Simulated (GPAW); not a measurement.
BNH4: property calculation

BNH4, computed with PBE/real-space grid, RKS, scalar-relativistic datasets (GPAW 26.7.0).

The geometry comes from this level: PBE0-D4/def2-TZVP.

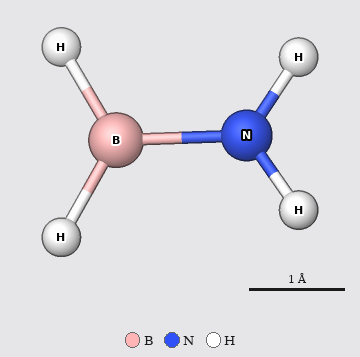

The input geometry (ball-and-stick view, seen at a tilt). Bond lengths as drawn: B–H 1.20 Å, B–N 1.38 Å and H–N 1.01 Å.

### Input (calc.py)
```python
import numpy as np
from ase import Atoms
from ase.units import Debye
from gpaw import GPAW

# Structure
system = Atoms(['B', 'N', 'H', 'H', 'H', 'H'],
    positions=[[ -0.128200,  -0.679600,  -0.025600],
               [  0.146100,   0.677400,   0.010800],
               [  0.225800,  -1.368000,   0.887500],
               [ -0.712000,  -1.128700,  -0.969200],
               [ -0.121600,   1.313700,  -0.720800],
               [  0.632000,   1.121400,   0.771300]])
system.center(vacuum=4.5)

# DFT calculator
calc = GPAW(mode='fd', h=0.18, xc='PBE', maxiter=150, txt='-')
system.calc = calc

energy = system.get_potential_energy()
print(f'Energy                  {energy:.5f} eV')
forces = system.get_forces()
print('Forces (eV/Ang)')
for symbol, f in zip(system.symbols, forces):
    print(f'{symbol:2} {f[0]:9.4f} {f[1]:9.4f} {f[2]:9.4f}')
dipole = system.get_dipole_moment() / Debye
print(f'Dipole                  {np.linalg.norm(dipole):.3f} D')
homo, lumo = calc.get_homo_lumo()
print(f'HOMO: {homo:.3f} eV')
print(f'LUMO = {lumo:.3f} eV')
print(f'Gap: {lumo - homo:.3f} eV')
```

Launched with:
```bash
OMP_NUM_THREADS=1 python calc.py
```

### Output
```
__  _  _
 | _ |_)|_||  |
 |__||  | ||/\| - 26.7.0

units:  Angstrom and eV
cores:  1
OpenMP: False

Versions:
  Python: 3.12.14
  ASE:    3.29.0
  Numpy:  2.5.5
  Scipy:  1.18.1
  Libxc:  7.0.0

        _gpaw.cpython-312-aarch64-linux-gnu.so

Input parameters:
  mode=FD(),
  h=0.18,
  maxiter=150,
  xc=XC(name='PBE')

Diagonalizing LCAO Hamiltonian
Converting LCAO to fd mode
        .------------------------.
       /|                        |
      / |                        |
     /  |                        |
    /   |                        |
   /    |                        |
  /     |                        |
 *      |                        |
 |      |          H             |
 |      |                        |
 |      |       BHN              |
 |      |                        |
 |      |      H                 |
 |      .------------------------.
 |     /                        /
 |    /                        /
 |   /                        /
 |  /                        /
 | /                        /
 |/                        /
 *------------------------*

Atoms  # Å, Bohr magnetons
|   | symbol |        x |        y |        z |    initial magnetic moments |
|---|--------|----------|----------|----------|-----------------------------|
| 0 |      B | 5.083800 | 5.188400 | 5.443600 | ( 0.0000,  0.0000,  0.0000) |
| 1 |      N | 5.358100 | 6.545400 | 5.480000 | ( 0.0000,  0.0000,  0.0000) |
| 2 |      H | 5.437800 | 4.500000 | 6.356700 | ( 0.0000,  0.0000,  0.0000) |
| 3 |      H | 4.500000 | 4.739300 | 4.500000 | ( 0.0000,  0.0000,  0.0000) |
| 4 |      H | 5.090400 | 7.181700 | 4.748400 | ( 0.0000,  0.0000,  0.0000) |
| 5 |      H | 5.844000 | 6.989400 | 6.240500 | ( 0.0000,  0.0000,  0.0000) |

Unit cell  # Å
| periodic |         x |         y |         z |   lengths |    angles |
|----------|-----------|-----------|-----------|-----------|-----------|
|       no | 10.344000 |  0.000000 |  0.000000 | 10.344000 | 90.000000 |
|       no |  0.000000 | 11.681700 |  0.000000 | 11.681700 | 90.000000 |
|       no |  0.000000 |  0.000000 | 10.856700 | 10.856700 | 90.000000 |

Number of symmetries: 1
Symmetry operations  # r_c * U_cc + t_c -> r_c
|   | kind |            matrix            |
|---|------|------------------------------|
| 0 |  E   |  1, 0, 0,  0, 1, 0,  0, 0, 1 |

BZ-sampling:
  Number of BZ points: 1
  Number of IBZ points: 1

  Monkhorst-Pack size: [1, 1, 1]
  Monkhorst-Pack shift: [0, 0, 0]

K-points  # in reciprocal-cell coordinates
|   |                                coordinates |     weight |
|---|--------------------------------------------|------------|
| 0 | (  0.00000000,   0.00000000,   0.00000000) | 1.00000000 |

Uniform wave function grid shape: (np.int64(55), np.int64(63), np.int64(59))
Spin-components: 1 (collinear spins)
Bands:           12
Projectors:      22
Spin-degeneracy: 2
Datatype:        float64

  Storage: CPU
  Wave functions: 19_625_760 bytes (19_625_760 per core)

Parallelization:
  kpt:    1
  domain: 1
  band:   1

Density:
  Valence electrons: 12.0
  Components: 1
  Grid points: [56 64 60]
  Charge: 0.0  # |e|

Potential:
  Grid points: [56 64 60]

species:
  B:
    name:    Boron
    Z:       5.0
    valence: 3
    core:    2
    charge:  0.0  # [|e|]
    file:    B.PBE.gz
    compensation charges:
      type: gauss
      rc: 0.20  # [Å]
      lmax: 2
    cutoffs:
      filter: 1.14  # [Å]
      core: 1.38  # [Å]
    projectors
    | kind |    occ | energy [eV] | rcut [Å] |
    |------|--------|-------------|----------|
    |   2s |  2.000 |      -9.443 |    0.635 |
    |   2p |  1.000 |      -3.606 |    0.635 |
    |    s |        |      17.768 |    0.635 |
    |    p |        |      23.605 |    0.635 |
    |    d |        |       0.000 |    0.635 |

    Using partial waves for B as LCAO basis

  N:
    name:    Nitrogen
    Z:       7.0
    valence: 5
    core:    2
    charge:  0.0  # [|e|]
    file:    N.PBE.gz
    compensation charges:
      type: gauss
      rc: 0.18  # [Å]
      lmax: 2
    cutoffs:
      filter: 1.11  # [Å]
      core: 0.96  # [Å]
    projectors
    | kind |    occ | energy [eV] | rcut [Å] |
    |------|--------|-------------|----------|
    |   2s |  2.000 |     -18.583 |    0.603 |
    |   2p |  3.000 |      -7.089 |    0.529 |
    |    s |        |       8.629 |    0.603 |
    |    p |        |      20.123 |    0.529 |
    |    d |        |       0.000 |    0.577 |

    Using partial waves for N as LCAO basis

  H:
    name:    Hydrogen
    Z:       1.0
    valence: 1
    core:    0
    charge:  0.0  # [|e|]
    file:    H.PBE.gz
    compensation charges:
      type: gauss
      rc: 0.15  # [Å]
      lmax: 2
    cutoffs:
      filter: 0.85  # [Å]
      core: 0.53  # [Å]
    projectors
    | kind |    occ | energy [eV] | rcut [Å] |
    |------|--------|-------------|----------|
    |   1s |  1.000 |      -6.494 |    0.476 |
    |    s |        |      20.717 |    0.476 |
    |    p |        |       0.000 |    0.476 |

    Using partial waves for H as LCAO basis

Reference energy: -2201.171720  # eV

eigensolver:
  PPCG
  Converge bands: occupied
  niter=2

density mixing:
  MSR1-Mixer
  Pratt-step length: 0.05
  Maximum mixing coefficient: 0.75
  Old densities: 10
  SVD Regularization: 0.005
  Good broyden scale: 1.0
  Trust region scale: 1.0
  Backstep threshold: 4.0
  History deletion threshold: 6.0
  Fourier metric: weight=20.0, sigma=0.015

occupation numbers:
  # Zero width

FastPoissonSolver using
    Stencil: 6*3+1=19 point O(h^6) finite-difference Laplacian
    FFT axes: []
    FST axes: [np.int64(0), np.int64(2), np.int64(1)]

xc functional:
  name: PBE with 2 nearest neighbor stencil
interpolation: tri-quintic # 5. degree polynomial

Initialization done in: 1.244 s

convergence criteria:
- Maximum [total energy] change in last 3 cyles: 0.0005 eV / valence electron
- Maximum integral of absolute [dens]ity change: 0.0001 electrons / valence electron
- Maximum integral of absolute [eigenst]ate change: 4e-08 eV^2 / valence electron
maximum number of iterations: 150

SCF iterations
|iter     |     time |      energy | eigst |  dens |
|---------|----------|-------------|-------|-------|
|iter:   1| 00:00:01 |  -33.808989 | +1.33 |       |
|iter:   2| 00:00:02 |  -33.197329 | +0.14 | -0.52 |
|iter:   3| 00:00:03 |  -30.180275 | +0.51 | -0.56 |
|iter:   4| 00:00:04 |  -30.143107 | -0.16 | -1.22 |
|iter:   5| 00:00:04 |  -30.138316 | -1.17 | -1.61 |
|iter:   6| 00:00:05 |  -30.138671c| -2.11 | -2.23 |
|iter:   7| 00:00:06 |  -30.138853c| -2.95 | -2.55 |
|iter:   8| 00:00:07 |  -30.138857c| -3.65 | -3.36 |
|iter:   9| 00:00:08 |  -30.138859c| -4.59 | -3.66 |
|iter:  10| 00:00:08 |  -30.138859c| -5.34 | -4.27c|
|iter:  11| 00:00:09 |  -30.138859c| -6.10 | -4.69c|
|iter:  12| 00:00:10 |  -30.138859c| -6.73 | -5.20c|
|iter:  13| 00:00:11 |  -30.138859c| -7.48c| -5.61c|

Converged in 13 steps
SCF loop duration: 9.975 s (0.767 s/step)
Energy contributions relative to reference atoms: (reference = -2201.171720)

Energy contributions:
  Kinetic:          31.056745
  Coulomb:         -34.739373
  Zero:              0.437425
  External:          0.000000
  Xc:              -26.893655
  Entropy:           0.000000
  Spinorbit:         0.000000
  ----------------------------
  Free energy:     -30.138859
  Extrapolated:    -30.138859

dipole moment: (0.084128, 0.415492, 0.011234)  # |e|*Ang

Fermi level: -4.127
Eigenvalues  # (at kpt = [0.000, 0.000, 0.000])
| band index |      eig [eV] | occ [0-2] |
|------------|---------------|-----------|
|          0 |       -21.718 |     2.000 |
|          1 |       -12.908 |     2.000 |
|          2 |       -12.744 |     2.000 |
|          3 |        -9.439 |     2.000 |
|          4 |        -7.539 |     2.000 |
|          5 |        -7.381 |     2.000 |
|          6 |        -0.873 |     0.000 |
|          7 |        -0.467 |     0.000 |
|          8 |         0.559 |     0.000 |
|          9 |         0.791 |     0.000 |
|         10 |         1.658 |     0.000 |
|         11 |         1.827 |     0.000 |

Gap: 6.507 eV
Transition (v -> c):
  (s=0, k=0, n=5, [0.00, 0.00, 0.00]) -> (s=0, k=0, n=6, [0.00, 0.00, 0.00])
No difference between direct/indirect transitions
vacuum-level: 0.000  # V
Energy                  -30.13886 eV

Forces  # eV/Ang
|        x |        y |        z |
|----------|----------|----------|
| -0.04240 | -0.22049 | -0.01177 |  # B    0
| -0.03008 | -0.10125 | -0.03469 |  # N    1
|  0.03051 | -0.05577 |  0.09091 |  # H    2
| -0.05792 | -0.03596 | -0.09137 |  # H    3
| -0.08132 |  0.25785 | -0.25957 |  # H    4
|  0.17347 |  0.18894 |  0.27557 |  # H    5

Force computation time: 0.031  # s
Forces (eV/Ang)
B    -0.0424   -0.2205   -0.0118
N    -0.0301   -0.1012   -0.0347
H     0.0305   -0.0558    0.0909
H    -0.0579   -0.0360   -0.0914
H    -0.0813    0.2578   -0.2596
H     0.1735    0.1889    0.2756
Dipole                  2.037 D
HOMO: -7.381 eV
LUMO = -0.873 eV
Gap: 6.507 eV
```

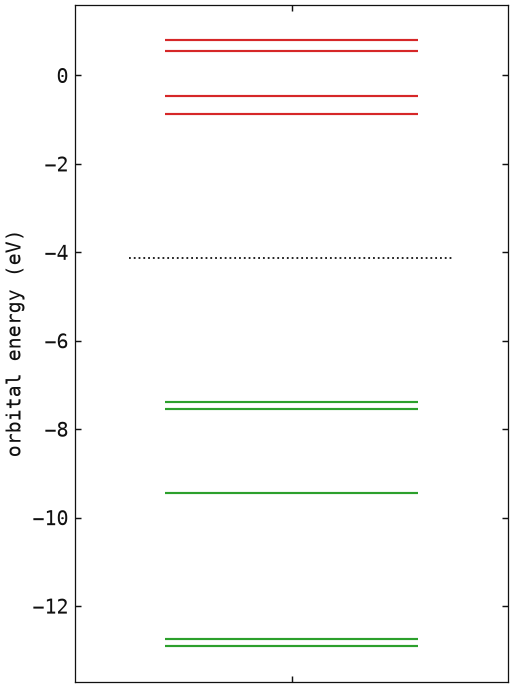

Orbital energies near the frontier; the dotted line parts filled from empty levels, and levels within 0.02 eV of each other stand side by side. Highest filled −7.38 eV, lowest empty −0.87 eV, 6.51 eV apart.

### Summary

- outcome: converged
- energy relative to the program's reference atoms: −30.1389 eV
- largest force: 0.376 eV/Å
- HOMO: −7.38 eV
- LUMO: −0.87 eV
- dipole moment: 2.04 D
- hardware: 1 thread of Arm Neoverse V2, 24 GiB of memory available, shared host
- wall time: 12 s
- peak memory: 0.52 GiB
